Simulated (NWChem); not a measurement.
**Single-point calculation of CH4Si**

- system: CH4Si
- method: B3LYP/6-31G*, RKS, dispersion D3(0) (NWChem 7.3.0)

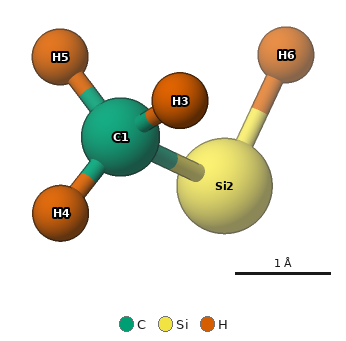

*The structure (ball-and-stick view, seen at a tilt; atoms are numbered from 1 in the order of the input).*

Key numbers:

| quantity | value |
| --- | --- |
| outcome | converged |
| total energy | −329.939902 hartree |
| dispersion energy | −0.000854 hartree |
| basis functions | 40 |
| dipole moment | 1.31 D |
| hardware | 1 thread of Intel Xeon (Granite Rapids), 16 GiB of memory available, shared host |
| wall time | 5.1 s |
| peak memory | 0.12 GiB |

Input file:
```
start geom
memory 2200 mb

geometry units angstroms noautosym nocenter noautoz
   C     -2.327270    -1.616750    -4.514300
   Si    -0.635240    -0.964200    -3.973620
   H     -3.101690    -0.874730    -4.281210
   H     -2.598040    -2.569280    -4.057260
   H     -2.346030    -1.726550    -5.606420
   H     -0.724880     0.302270    -4.828930
end

basis spherical bse
   C library 6-31G*
   Si library 6-31G*
   H library 6-31G*
end

dft
   xc b3lyp
   disp vdw 3
   grid fine
   convergence energy 1e-08
   iterations 100
   mulliken
   noprint "final vectors analysis"
end

task dft energy
```

Command:
```bash
nwchem geom.nw > geom.out
```

Output:
```
Northwest Computational Chemistry Package (NWChem) 7.3.0
             --------------------------------------------------------

           Job information
           ---------------

    nwchem branch   = 7.3.0
    use scalapack   = T
    input           = geom.nw
    prefix          = geom.
    data base       = ./geom.db
    status          = startup
    nproc           =        1

           Memory information
           ------------------

    heap     =     72089596 doubles =      550.0 Mbytes
    stack    =     72089601 doubles =      550.0 Mbytes
    global   =    144179200 doubles =     1100.0 Mbytes (distinct from heap & stack)
    total    =    288358397 doubles =     2200.0 Mbytes
    verify   = yes
    hardfail = no

           Directory information
           ---------------------

  0 permanent = .
  0 scratch   = .

                                NWChem Input Module
                                -------------------

 Scaling coordinates for geometry "geometry" by  1.889725989
 (inverse scale =  0.529177249)

                             Geometry "geometry" -> ""
                             -------------------------

 Output coordinates in angstroms (scale by  1.889725989 to convert to a.u.)

  No.       Tag          Charge          X              Y              Z
 ---- ---------------- ---------- -------------- -------------- --------------
    1 C                    6.0000    -2.32727000    -1.61675000    -4.51430000
    2 Si                  14.0000    -0.63524000    -0.96420000    -3.97362000
    3 H                    1.0000    -3.10169000    -0.87473000    -4.28121000
    4 H                    1.0000    -2.59804000    -2.56928000    -4.05726000
    5 H                    1.0000    -2.34603000    -1.72655000    -5.60642000
    6 H                    1.0000    -0.72488000     0.30227000    -4.82893000

      Atomic Mass
      -----------

      C                 12.000000
      Si                27.976930
      H                  1.007825

 Effective nuclear repulsion energy (a.u.)      48.6036641744

            Nuclear Dipole moment (a.u.)
            ----------------------------
        X                 Y               Z
 ---------------- ---------------- ----------------
   -59.7675354709   -53.0400542598  -191.7888574988

            XYZ format geometry
            -------------------
     6
 geometry
 C                    -2.32727000    -1.61675000    -4.51430000
 Si                   -0.63524000    -0.96420000    -3.97362000
 H                    -3.10169000    -0.87473000    -4.28121000
 H                    -2.59804000    -2.56928000    -4.05726000
 H                    -2.34603000    -1.72655000    -5.60642000
 H                    -0.72488000     0.30227000    -4.82893000

 ==============================================================================
                                internuclear distances
 ------------------------------------------------------------------------------
       center one      |      center two      | atomic units |  angstroms
 ------------------------------------------------------------------------------
    2 Si               |   1 C                |     3.57609  |     1.89239
    3 H                |   1 C                |     2.07410  |     1.09757
    4 H                |   1 C                |     2.06103  |     1.09065
    5 H                |   1 C                |     2.07451  |     1.09779
    6 H                |   2 Si               |     2.89291  |     1.53086
 ------------------------------------------------------------------------------
                         number of included internuclear distances:          5
 ==============================================================================

 ==============================================================================
                                 internuclear angles
 ------------------------------------------------------------------------------
        center 1       |       center 2       |       center 3       |  degrees
 ------------------------------------------------------------------------------
    2 Si               |   1 C                |   3 H                |   109.70
    2 Si               |   1 C                |   4 H                |   113.79
    2 Si               |   1 C                |   5 H                |   109.51
    3 H                |   1 C                |   4 H                |   109.04
    3 H                |   1 C                |   5 H                |   105.48
    4 H                |   1 C                |   5 H                |   108.98
    1 C                |   2 Si               |   6 H                |    94.20
 ------------------------------------------------------------------------------
                            number of included internuclear angles:          7
 ==============================================================================

                      Basis "ao basis" -> "" (spherical)
                      -----
  [basis functions not shown]

 Summary of "ao basis" -> "" (spherical)
 ------------------------------------------------------------------------------
       Tag                 Description            Shells   Functions and Types
 ---------------- ------------------------------  ------  ---------------------
 C                           6-31G*                  6       14   3s2p1d
 Si                          6-31G*                  8       18   4s3p1d
 H                           6-31G*                  2        2   2s

                                 NWChem DFT Module
                                 -----------------

 Summary of "ao basis" -> "ao basis" (spherical)
 ------------------------------------------------------------------------------
       Tag                 Description            Shells   Functions and Types
 ---------------- ------------------------------  ------  ---------------------
 C                           6-31G*                  6       14   3s2p1d
 Si                          6-31G*                  8       18   4s3p1d
 H                           6-31G*                  2        2   2s

  Caching 1-el integrals
  itol2e modified to match energy
  convergence criterion.
  tol_rho modified to match energy
  convergence criterion.

            General Information
            -------------------
          SCF calculation type: DFT
          Wavefunction type:  closed shell.
          No. of atoms     :     6
          No. of electrons :    24
           Alpha electrons :    12
            Beta electrons :    12
          Charge           :     0
          Spin multiplicity:     1
          Use of symmetry is: off; symmetry adaption is: off
          Maximum number of iterations: 100
          AO basis - number of functions:    40
                     number of shells:    22
          Convergence on energy requested:  1.00D-08
          Convergence on density requested:  1.00D-05
          Convergence on gradient requested:  5.00D-04

              XC Information
              --------------
                         B3LYP Method XC Potential
                     Hartree-Fock (Exact) Exchange  0.200
                        Slater Exchange Functional  0.800 local
                    Becke 1988 Exchange Functional  0.720 non-local
              Lee-Yang-Parr Correlation Functional  0.810
                  VWN I RPA Correlation Functional  0.190 local

             Grid Information
             ----------------
          Grid used for XC integration:  fine
          Radial quadrature: Mura-Knowles
          Angular quadrature: Lebedev.
          Tag              B.-S. Rad. Rad. Pts. Rad. Cut. Ang. Pts.
          ---              ---------- --------- --------- ---------
          C                   0.70       70           8.0       590
          Si                  1.10      123           8.0       770
          H                   0.35       60          10.0       590
          Grid pruning is: on
          Number of quadrature shells:   433
          Spatial weights used:  Erf1

          Convergence Information
          -----------------------
          Convergence aids based upon iterative change in
          total energy or number of iterations.
          Levelshifting, if invoked, occurs when the
          HOMO/LUMO gap drops below (HL_TOL):  1.00D-02
          DIIS, if invoked, will attempt to extrapolate
          using up to (NFOCK): 10 stored Fock matrices.

                    Damping( 0%)  Levelshifting(0.5)       DIIS
                  --------------- ------------------- ---------------
          dE  on:    start            ASAP                start
          dE off:    2 iters        100 iters           100 iters

      Screening Tolerance Information
      -------------------------------
          Density screening/tol_rho:  1.00D-11
          AO Gaussian exp screening on grid/accAOfunc:  18
          CD Gaussian exp screening on grid/accCDfunc:  20
          XC Gaussian exp screening on grid/accXCfunc:  20
          Schwarz screening/accCoul:  1.00D-09

      Dispersion Parameters
      ---------------------

             DFT-D3 Model
          s6 scale factor  :        1.000000000000
          s8 scale factor  :        1.703000000000
          sr6 scale factor :        1.261000000000
          sr8 scale factor :        1.000000000000
              vdW contrib  :       -0.000854133222

      Superposition of Atomic Density Guess
      -------------------------------------

 Sum of atomic energies:        -328.47049179

      Non-variational initial energy
      ------------------------------

 Total energy =    -329.174603
 1-e energy   =    -549.168484
 2-e energy   =     171.390217
 HOMO         =      -0.215666
 LUMO         =      -0.070246

   Time after variat. SCF:      0.2

     ---------------------------------------------
      Total Density - Mulliken Population Analysis
     ---------------------------------------------

    Atom       Charge   Shell Charges
 -----------   ------   -------------------------------------------------------
    1 C    6     7.07   2.00  0.73  2.13  0.72  1.46  0.02
    2 Si  14    13.54   2.00  2.00  5.97  1.18  1.17  0.64  0.51  0.07
    3 H    1     0.74   0.45  0.29
    4 H    1     0.75   0.46  0.29
    5 H    1     0.74   0.45  0.29
    6 H    1     1.17   0.49  0.68
   Time prior to 1st pass:      0.2

 Grid_pts file          = ./geom.gridpts.0
 Record size in doubles =  12289        No. of grid_pts per rec  =   3070
 Max. records in memory =    121        Max. recs in file   = *********

           Memory utilization after 1st SCF pass:
           Heap Space remaining (MW):       37.05            37045364
          Stack Space remaining (MW):       72.09            72089212

   convergence    iter        energy       DeltaE   RMS-Dens  Diis-err    time
 ---------------- ----- ----------------- --------- --------- ---------  ------
 d= 0,ls=0.0,diis     1   -329.9215908958 -3.79D+02  1.14D-02  1.38D-01     0.8
 d= 0,ls=0.0,diis     2   -329.9349547763 -1.34D-02  5.56D-03  3.28D-02     1.2
 d= 0,ls=0.0,diis     3   -329.9377227498 -2.77D-03  2.09D-03  1.56D-02     1.8
 d= 0,ls=0.0,diis     4   -329.9398792413 -2.16D-03  4.07D-04  1.11D-04     2.3
 d= 0,ls=0.0,diis     5   -329.9399011707 -2.19D-05  4.99D-05  1.98D-06     2.8
 d= 0,ls=0.0,diis     6   -329.9399015307 -3.60D-07  1.26D-05  1.51D-07     3.3
 d= 0,ls=0.0,diis     7   -329.9399015577 -2.69D-08  2.14D-06  2.43D-09     3.8
 d= 0,ls=0.0,diis     8   -329.9399015582 -5.49D-10  3.28D-07  8.43D-11     4.3

         Total DFT energy =     -329.939901558201
      One electron energy =     -551.045434220457
           Coulomb energy =      200.315183130578
    Exchange-Corr. energy =      -27.812460509540
 Nuclear repulsion energy =       48.603664174440

    Dispersion correction =       -0.000854133222

 Numeric. integr. density =       24.000000045374

     Total iterative time =      4.2s

     ---------------------------------------------
      Total Density - Mulliken Population Analysis
     ---------------------------------------------

    Atom       Charge   Shell Charges
 -----------   ------   -------------------------------------------------------
    1 C    6     6.70   2.00  0.67  2.12  0.69  1.20  0.02
    2 Si  14    13.71   2.00  2.00  5.96  1.20  1.42  0.61  0.43  0.09
    3 H    1     0.82   0.51  0.31
    4 H    1     0.83   0.52  0.31
    5 H    1     0.82   0.51  0.31
    6 H    1     1.12   0.51  0.61

     -------------------------------------------
      Total Density - Lowdin Population Analysis
     -------------------------------------------

    Atom       Charge   Shell Charges
 -----------   ------   -------------------------------------------------------
    1 C    6     6.61   1.99  0.58  1.93  0.47  1.59  0.05
    2 Si  14    13.77   2.00  1.99  5.87  0.97  1.39  0.65  0.78  0.11
    3 H    1     0.84   0.48  0.36
    4 H    1     0.86   0.49  0.37
    5 H    1     0.84   0.48  0.36
    6 H    1     1.08   0.51  0.57

 center of mass
 --------------
 x =  -2.34190203 y =  -2.20209554 z =  -7.91226359

 moments of inertia (a.u.)
 ------------------
          47.023458225699         -43.054739407109         -32.599339985195
         -43.054739407109         129.633365934474          -9.341521967179
         -32.599339985195          -9.341521967179         140.724431522183

     Multipole analysis of the density
     ---------------------------------

     L   x y z        total         alpha         beta         nuclear
     -   - - -        -----         -----         ----         -------
     0   0 0 0     -0.000000    -12.000000    -12.000000     24.000000

     1   1 0 0     -0.460150     29.653693     29.653693    -59.767535
     1   0 1 0     -0.050050     26.495002     26.495002    -53.040054
     1   0 0 1     -0.228253     95.780302     95.780302   -191.788857

     2   2 0 0    -14.815310   -115.514721   -115.514721    216.214133
     2   1 1 0      0.839919    -78.804678    -78.804678    158.449275
     2   1 0 1      2.579123   -246.627895   -246.627895    495.834913
     2   0 2 0    -15.939189    -77.850896    -77.850896    139.762603
     2   0 1 1      2.229924   -212.826309   -212.826309    427.882542
     2   0 0 2    -11.941841   -778.872864   -778.872864   1545.803886

 Task  times  cpu:        4.3s     wall:        4.3s
 Total times  cpu:        4.3s     wall:        4.3s
```

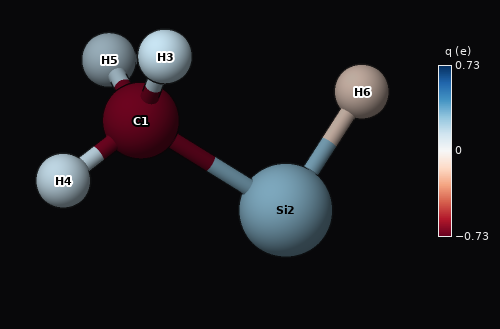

*Mulliken charges, as the colour of each atom (ball-and-stick view, seen at a tilt; atoms are numbered from 1 in the order of the input).*

By element: C −0.70, Si +0.29 and H −0.12 to +0.18 e.
